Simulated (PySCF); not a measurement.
# CuBr: NMR shieldings, spin-spin couplings, relativistic core levels

Aim: compute the NMR shieldings, spin-spin couplings, relativistic core levels of CuBr (`[Cu][Br]`).

Computed with PySCF 2.14.0 and routines of our own; the level stands in each step. Atoms count from 0.

## Step 1: The starting structure

2 atoms, charge 0, multiplicity 1; geometry from: GFN2-xTB.

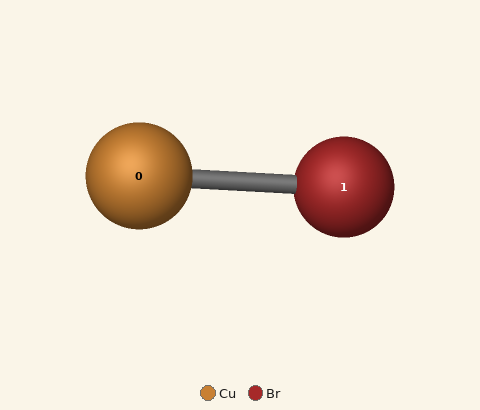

The starting geometry (copper orange, bromine red); sticks join atoms by distance alone.

## Step 2: Geometry optimisation at PBE0-D3(BJ)/def2-SVP

The job: settings as JSON, then the geometry in Å.

```
{"job": {"xc": "PBE0", "basis": "def2-SVP", "d3": "d3bj", "grid": 1, "maxiter": 30, "shake": 0.01, "kind": "geom"}, "charge": 0, "multiplicity": 1}
Cu     1.109000    -0.028440     0.001330
Br    -1.091520    -0.000370    -0.013460
```

Run with:

```console
OMP_NUM_THREADS=1 python heavy_run.py task.json out
```

The driver reads the jobs from task.json and runs them one after another.

Output:

```text
step   0  E = -4213.61981122  max force = 0.001297
step   1  E = -4213.61981322  max force = 0.000669
step   2  E = -4213.61981453  max force = 0.000245
optimisation converged
```

It took 3.2 s on 1 thread of Intel Xeon 6975P-C, shared host; peak memory 0.29 GiB.

Step by step:

```tsv
step	energy from step 0 (eV)	largest force component (eV/Å)
0	0.0000	0.0667
1	-0.0001	0.0344
2	-0.0001	0.0126
```

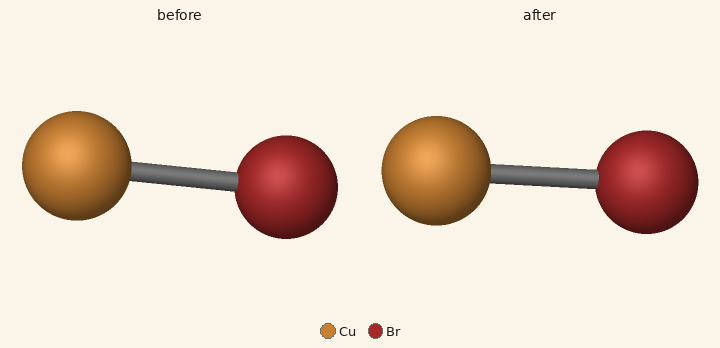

Before and after, at one scale.

The bond:

```tsv
bond	before (Å)	after (Å)	change (Å)
Cu0–Br1	2.201	2.207	+0.006
```

The next job starts from the end point, and lists it.

```tsv
at the end point	value
point group (found at 0.08 Å tolerance)	Cinfv
rotational constants (GHz, main isotopes)	2.964, 2.964
dipole moment (D)	5.31
```

## Step 3: NMR shieldings: PBE0/pcJ-2 Br:dyall-v3z Cu:dyall-v3z (triple-zeta basis), spin–orbit

The job: settings as JSON, then the geometry in Å.

```
{"job": {"kind": "hnmr", "xc": "PBE0", "basis": {"default": "pcJ-2", "Br": "dyall-v3z", "Cu": "dyall-v3z"}, "rel": "so"}, "charge": 0, "multiplicity": 1}
Cu     1.106729    -0.074661     0.024650
Br    -1.095907     0.046396    -0.036498
```

Method: PBE0/pcJ-2 Br:dyall-v3z Cu:dyall-v3z GIAO NMR shielding, X2C with spin-orbit coupling, screened-nuclear two-electron part, Gaussian nuclei, gas phase.

Output:

```text
spin-free SCF
coarse grid: 14776 points
cycle   1  E = -4259.6004958382  dE =  9.799e-01  |g| = 3.572e+00  |ddm| = 1.107e+00
cycle   2  E = -4255.0305803754  dE =  4.570e+00  |g| = 8.082e+00  |ddm| = 3.093e+00
cycle   3  E = -4260.4846430645  dE = -5.454e+00  |g| = 1.630e+00  |ddm| = 2.751e+00
cycle   4  E = -4260.4941438398  dE = -9.501e-03  |g| = 9.516e-01  |ddm| = 1.054e+00
cycle   5  E = -4260.7085188639  dE = -2.144e-01  |g| = 7.609e-02  |ddm| = 6.932e-01
cycle   6  E = -4260.7089021487  dE = -3.833e-04  |g| = 4.140e-02  |ddm| = 5.162e-02
cycle   7  E = -4260.7092526259  dE = -3.505e-04  |g| = 5.876e-03  |ddm| = 2.705e-02
cycle   8  E = -4260.7092673760  dE = -1.475e-05  |g| = 4.994e-03  |ddm| = 8.131e-03
cycle   9  E = -4260.7092710597  dE = -3.684e-06  |g| = 1.441e-03  |ddm| = 3.425e-03
final grid: 26112 points
cycle  10  E = -4260.7092224982  dE = -5.507e-07  |g| = 6.000e-03  |ddm| = 1.448e-03
cycle  11  E = -4260.7092180800  dE =  4.418e-06  |g| = 8.935e-03  |ddm| = 2.128e-03
cycle  12  E = -4260.7092222747  dE = -4.195e-06  |g| = 3.729e-03  |ddm| = 2.049e-03
cycle  13  E = -4260.7092232167  dE = -9.420e-07  |g| = 3.926e-04  |ddm| = 8.547e-04
cycle  14  E = -4260.7092232486  dE = -3.192e-08  |g| = 6.638e-05  |ddm| = 2.684e-04
cycle  15  E = -4260.7092232492  dE = -5.448e-10  |g| = 2.435e-05  |ddm| = 2.901e-05
converged SCF energy = -4260.7092232492
two-component SCF
cycle   1  E = -4260.6213892813  dE = -4.261e+03  |FDS-SDF| = 2.914e+01
cycle   2  E = -4260.8115956797  dE = -1.902e-01  |FDS-SDF| = 1.095e-01
cycle   3  E = -4260.8117652911  dE = -1.696e-04  |FDS-SDF| = 4.387e-03
cycle   4  E = -4260.8117748585  dE = -9.567e-06  |FDS-SDF| = 2.351e-03
cycle   5  E = -4260.8117759108  dE = -1.052e-06  |FDS-SDF| = 1.976e-03
cycle   6  E = -4260.8117765076  dE = -5.968e-07  |FDS-SDF| = 1.276e-03
cycle   7  E = -4260.8117767471  dE = -2.395e-07  |FDS-SDF| = 1.519e-04
cycle   8  E = -4260.8117767782  dE = -3.111e-08  |FDS-SDF| = 6.246e-05
cycle   9  E = -4260.8117767811  dE = -2.907e-09  |FDS-SDF| = 2.492e-05
converged, E = -4260.8117767811

Field gradients (au) and densities at the nuclei (bohr^-3)
atom        Vxx        Vyy        Vzz        centre      nuclear mean
  0 Cu    -0.0749    -0.0749     0.1498      22030.542      21847.912
  1 Br    -2.1317    -2.1323     4.2640      44133.769      43494.255
without picture change
  1 Br                           4.4141                     78478.456

Core orbital energies (eV)
atom   shell        mean    spread
  0 Cu 1s        -8895.124   0.000
  0 Cu 2s        -1081.109   0.000
  0 Cu 3s         -122.625   0.000
  0 Cu 2p1/2      -945.962   0.000
  0 Cu 2p3/2      -925.509   0.000
  0 Cu 3p1/2       -80.283   0.000
  0 Cu 3p3/2       -77.647   0.098
  1 Br 1s       -13363.709   0.000
  1 Br 2s        -1752.983   0.000
  1 Br 3s         -245.960   0.000
  1 Br 4s          -21.052   0.000
  1 Br 2p1/2     -1576.645   0.000
  1 Br 2p3/2     -1529.233   0.035
  1 Br 3p1/2      -184.254   0.000
  1 Br 3p3/2      -177.306   0.112
  1 Br 3d3/2       -70.321   0.129
  1 Br 3d5/2       -69.238   0.170

vertical triplet (scalar unrestricted SCF): 2.161 eV

Shielding tensors (ppm)
atom      isotropic    diamagn.    paramagn.     s11        s22        s33       span
  0 Cu     1951.85     2322.40     -370.54    1647.34    1647.36    2560.86     913.51
  1 Br     3338.89     2982.66      356.23    3316.01    3316.01    3384.63      68.62
```

Wall time 78 s (1 thread of Intel Xeon 6975P-C, shared host); peak memory 1.2 GiB.

Key values:

```tsv
quantity	value
energy from spin-orbit coupling	-0.1026 Eh
```

The fields below are evaluated on a grid from the run's orbitals.

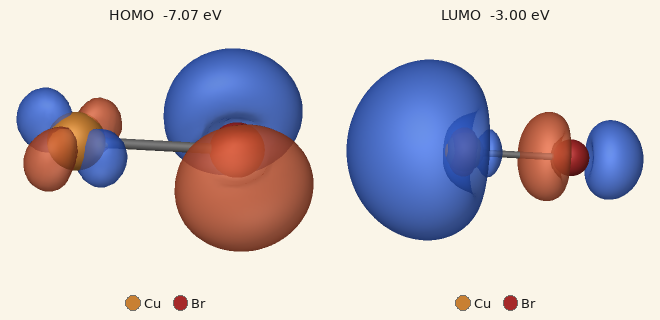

Frontier orbitals at PBE0/dyall-v3z; each surface holds 70 % of the orbital's density, blue and red mark the sign.

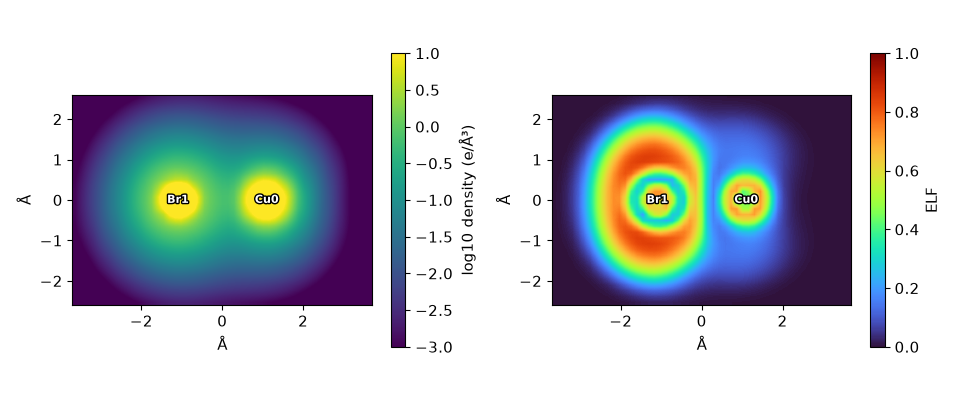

Density (left) and ELF (right) in a plane through or near 2 of the atoms.

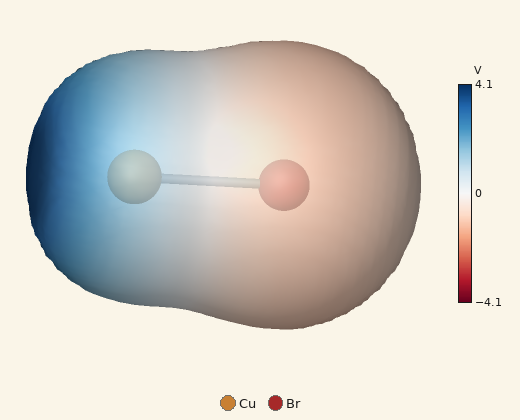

The potential that a unit positive charge feels on the 0.002 e/bohr³ surface, from -1.08 V near Br1 to 4.10 V near Cu0.

## Step 4: Spin-spin couplings: PBE0/pcJ-2 Br:dyall-v3z Cu:dyall-v3z (triple-zeta basis), spin–orbit

The job: settings as JSON, then the geometry in Å.

```
{"job": {"kind": "hj", "xc": "PBE0", "basis": {"default": "pcJ-2", "Br": "dyall-v3z", "Cu": "dyall-v3z"}, "rel": "so", "atoms": [1]}, "charge": 0, "multiplicity": 1}
Cu     1.106729    -0.074661     0.024650
Br    -1.095907     0.046396    -0.036498
```

Level: PBE0/pcJ-2 Br:dyall-v3z Cu:dyall-v3z indirect spin-spin coupling, X2C with spin-orbit coupling, screened-nuclear two-electron part, Gaussian nuclei, gas phase.

Output:

```text
spin-free SCF
coarse grid: 14776 points
cycle   1  E = -4259.6004958382  dE =  9.799e-01  |g| = 3.572e+00  |ddm| = 1.107e+00
cycle   2  E = -4255.0305803754  dE =  4.570e+00  |g| = 8.082e+00  |ddm| = 3.093e+00
cycle   3  E = -4260.4846430645  dE = -5.454e+00  |g| = 1.630e+00  |ddm| = 2.751e+00
cycle   4  E = -4260.4941438398  dE = -9.501e-03  |g| = 9.516e-01  |ddm| = 1.054e+00
cycle   5  E = -4260.7085188639  dE = -2.144e-01  |g| = 7.609e-02  |ddm| = 6.932e-01
cycle   6  E = -4260.7089021487  dE = -3.833e-04  |g| = 4.140e-02  |ddm| = 5.162e-02
cycle   7  E = -4260.7092526259  dE = -3.505e-04  |g| = 5.876e-03  |ddm| = 2.705e-02
cycle   8  E = -4260.7092673760  dE = -1.475e-05  |g| = 4.994e-03  |ddm| = 8.131e-03
cycle   9  E = -4260.7092710597  dE = -3.684e-06  |g| = 1.441e-03  |ddm| = 3.425e-03
final grid: 26112 points
cycle  10  E = -4260.7092224982  dE = -5.507e-07  |g| = 6.000e-03  |ddm| = 1.448e-03
cycle  11  E = -4260.7092180800  dE =  4.418e-06  |g| = 8.935e-03  |ddm| = 2.128e-03
cycle  12  E = -4260.7092222747  dE = -4.195e-06  |g| = 3.729e-03  |ddm| = 2.049e-03
cycle  13  E = -4260.7092232167  dE = -9.420e-07  |g| = 3.926e-04  |ddm| = 8.547e-04
cycle  14  E = -4260.7092232486  dE = -3.192e-08  |g| = 6.638e-05  |ddm| = 2.684e-04
cycle  15  E = -4260.7092232492  dE = -5.448e-10  |g| = 2.435e-05  |ddm| = 2.901e-05
converged SCF energy = -4260.7092232492
two-component SCF
cycle   1  E = -4260.6213892813  dE = -4.261e+03  |FDS-SDF| = 2.914e+01
cycle   2  E = -4260.8115956797  dE = -1.902e-01  |FDS-SDF| = 1.095e-01
cycle   3  E = -4260.8117652911  dE = -1.696e-04  |FDS-SDF| = 4.387e-03
cycle   4  E = -4260.8117748585  dE = -9.567e-06  |FDS-SDF| = 2.351e-03
cycle   5  E = -4260.8117759108  dE = -1.052e-06  |FDS-SDF| = 1.976e-03
cycle   6  E = -4260.8117765076  dE = -5.968e-07  |FDS-SDF| = 1.276e-03
cycle   7  E = -4260.8117767471  dE = -2.395e-07  |FDS-SDF| = 1.519e-04
cycle   8  E = -4260.8117767782  dE = -3.111e-08  |FDS-SDF| = 6.246e-05
cycle   9  E = -4260.8117767811  dE = -2.907e-09  |FDS-SDF| = 2.492e-05
converged, E = -4260.8117767811

Indirect spin-spin couplings
  i        j     bonds      J/Hz   K/1e19 T2/J   anisotropy/Hz
  1  79Br   0  63Cu   1     -169.98     -212.09      3071.8
```

It took 56 s on 1 thread of Intel Xeon 6975P-C, shared host; peak memory 0.86 GiB.

Key values:

```tsv
quantity	value
energy from spin-orbit coupling	-0.1026 Eh
```

## Step 5: Relativistic core levels: PBE0/pcJ-2 Br:dyall-v3z Cu:dyall-v3z (triple-zeta basis), spin–orbit

The job: settings as JSON, then the geometry in Å.

```
{"job": {"kind": "hxps", "xc": "PBE0", "basis": {"default": "pcJ-2", "Br": "dyall-v3z", "Cu": "dyall-v3z"}, "rel": "so", "holes": [[1, "3d"]]}, "charge": 0, "multiplicity": 1}
Cu     1.106729    -0.074661     0.024650
Br    -1.095907     0.046396    -0.036498
```

With the program's defaults for keys left out, this is: PBE0/pcJ-2 Br:dyall-v3z Cu:dyall-v3z core ionisation, delta-SCF with one localised hole, X2C with spin-orbit coupling, screened-nuclear two-electron part, Gaussian nuclei, gas phase.

Output:

```text
spin-free SCF
coarse grid: 14776 points
cycle   1  E = -4259.6004958382  dE =  9.799e-01  |g| = 3.572e+00  |ddm| = 1.107e+00
cycle   2  E = -4255.0305803754  dE =  4.570e+00  |g| = 8.082e+00  |ddm| = 3.093e+00
cycle   3  E = -4260.4846430645  dE = -5.454e+00  |g| = 1.630e+00  |ddm| = 2.751e+00
cycle   4  E = -4260.4941438398  dE = -9.501e-03  |g| = 9.516e-01  |ddm| = 1.054e+00
cycle   5  E = -4260.7085188639  dE = -2.144e-01  |g| = 7.609e-02  |ddm| = 6.932e-01
cycle   6  E = -4260.7089021487  dE = -3.833e-04  |g| = 4.140e-02  |ddm| = 5.162e-02
cycle   7  E = -4260.7092526259  dE = -3.505e-04  |g| = 5.876e-03  |ddm| = 2.705e-02
cycle   8  E = -4260.7092673760  dE = -1.475e-05  |g| = 4.994e-03  |ddm| = 8.131e-03
cycle   9  E = -4260.7092710597  dE = -3.684e-06  |g| = 1.441e-03  |ddm| = 3.425e-03
final grid: 26112 points
cycle  10  E = -4260.7092224982  dE = -5.507e-07  |g| = 6.000e-03  |ddm| = 1.448e-03
cycle  11  E = -4260.7092180800  dE =  4.418e-06  |g| = 8.935e-03  |ddm| = 2.128e-03
cycle  12  E = -4260.7092222747  dE = -4.195e-06  |g| = 3.729e-03  |ddm| = 2.049e-03
cycle  13  E = -4260.7092232167  dE = -9.420e-07  |g| = 3.926e-04  |ddm| = 8.547e-04
cycle  14  E = -4260.7092232486  dE = -3.192e-08  |g| = 6.638e-05  |ddm| = 2.684e-04
cycle  15  E = -4260.7092232492  dE = -5.448e-10  |g| = 2.435e-05  |ddm| = 2.901e-05
converged SCF energy = -4260.7092232492
two-component SCF
cycle   1  E = -4260.6213892813  dE = -4.261e+03  |FDS-SDF| = 2.914e+01
cycle   2  E = -4260.8115956797  dE = -1.902e-01  |FDS-SDF| = 1.095e-01
cycle   3  E = -4260.8117652911  dE = -1.696e-04  |FDS-SDF| = 4.387e-03
cycle   4  E = -4260.8117748585  dE = -9.567e-06  |FDS-SDF| = 2.351e-03
cycle   5  E = -4260.8117759108  dE = -1.052e-06  |FDS-SDF| = 1.976e-03
cycle   6  E = -4260.8117765076  dE = -5.968e-07  |FDS-SDF| = 1.276e-03
cycle   7  E = -4260.8117767471  dE = -2.395e-07  |FDS-SDF| = 1.519e-04
cycle   8  E = -4260.8117767782  dE = -3.111e-08  |FDS-SDF| = 6.246e-05
cycle   9  E = -4260.8117767811  dE = -2.907e-09  |FDS-SDF| = 2.492e-05
converged, E = -4260.8117767811

Field gradients (au) and densities at the nuclei (bohr^-3)
atom        Vxx        Vyy        Vzz        centre      nuclear mean
  0 Cu    -0.0749    -0.0749     0.1498      22030.542      21847.912
  1 Br    -2.1317    -2.1323     4.2640      44133.769      43494.255
without picture change
  1 Br                           4.4141                     78478.456

Core orbital energies (eV)
atom   shell        mean    spread
  0 Cu 1s        -8895.124   0.000
  0 Cu 2s        -1081.109   0.000
  0 Cu 3s         -122.625   0.000
  0 Cu 2p1/2      -945.962   0.000
  0 Cu 2p3/2      -925.509   0.000
  0 Cu 3p1/2       -80.283   0.000
  0 Cu 3p3/2       -77.647   0.098
  1 Br 1s       -13363.709   0.000
  1 Br 2s        -1752.983   0.000
  1 Br 3s         -245.960   0.000
  1 Br 4s          -21.052   0.000
  1 Br 2p1/2     -1576.645   0.000
  1 Br 2p3/2     -1529.233   0.035
  1 Br 3p1/2      -184.254   0.000
  1 Br 3p3/2      -177.306   0.112
  1 Br 3d3/2       -70.321   0.129
  1 Br 3d5/2       -69.238   0.170

hole in 3d5/2 of atom 1
cycle   1  E = -4257.6938343416  dE = -4.258e+03  |FDS-SDF| = 2.211e+00
cycle   2  E = -4257.8240218698  dE = -1.302e-01  |FDS-SDF| = 2.218e+00
cycle   3  E = -4258.0681981258  dE = -2.442e-01  |FDS-SDF| = 1.999e-01
cycle   4  E = -4258.0684390574  dE = -2.409e-04  |FDS-SDF| = 2.498e-01
cycle   5  E = -4258.0723365271  dE = -3.897e-03  |FDS-SDF| = 2.591e-02
cycle   6  E = -4258.0724208017  dE = -8.427e-05  |FDS-SDF| = 3.338e-03
cycle   7  E = -4258.0724257783  dE = -4.977e-06  |FDS-SDF| = 1.989e-03
cycle   8  E = -4258.0724273787  dE = -1.600e-06  |FDS-SDF| = 5.782e-04
cycle   9  E = -4258.0724281036  dE = -7.249e-07  |FDS-SDF| = 3.694e-04
cycle  10  E = -4258.0724284177  dE = -3.141e-07  |FDS-SDF| = 2.155e-04
cycle  11  E = -4258.0724285834  dE = -1.657e-07  |FDS-SDF| = 1.276e-04
cycle  12  E = -4258.0724286145  dE = -3.107e-08  |FDS-SDF| = 5.207e-05
converged, E = -4258.0724286145

Core binding energies (eV)
atom   line    delta-SCF   -orbital   splitting
  1 Br 3d5/2      74.499      69.24     1.083
```

Wall time 43 s (1 thread of Intel Xeon 6975P-C, shared host); peak memory 1 GiB.

Key values:

```tsv
quantity	value
energy from spin-orbit coupling	-0.1026 Eh
```

## Step 6: Outcome

| quantity | value |
| --- | --- |
| point group | Cinfv |
| rotational constants (main isotopes) | 2.96, 2.96 GHz |
| energy from spin-orbit coupling (step 3, PBE0/pcJ-2 Br:dyall-v3z Cu:dyall-v3z (triple-zeta basis), spin–orbit) | -0.1026 Eh |
| shieldings (step 3, PBE0/pcJ-2 Br:dyall-v3z Cu:dyall-v3z (triple-zeta basis), spin–orbit) | Cu0 1951.9, Br1 3338.9 ppm |
| surface potential, least and greatest | -1.08 V and 4.10 V |
| energy from spin-orbit coupling (step 4, PBE0/pcJ-2 Br:dyall-v3z Cu:dyall-v3z (triple-zeta basis), spin–orbit) | -0.1026 Eh |
| largest reduced coupling (step 4, PBE0/pcJ-2 Br:dyall-v3z Cu:dyall-v3z (triple-zeta basis), spin–orbit) | Br1–Cu0: J = -170.0 Hz, K = -212·10¹⁹ T²/J |
| Br1 3d5/2 binding energy (step 5, PBE0/pcJ-2 Br:dyall-v3z Cu:dyall-v3z (triple-zeta basis), spin–orbit) | 74.5 eV, 3d3/2 75.6 eV |
| energy from spin-orbit coupling (step 5, PBE0/pcJ-2 Br:dyall-v3z Cu:dyall-v3z (triple-zeta basis), spin–orbit) | -0.1026 Eh |

What this shows: With PBE0/def2-SVP, its start was all but relaxed already: 2 steps gained 0.1 meV. In step 3, Cu0 has the widest tensor, 914 ppm.
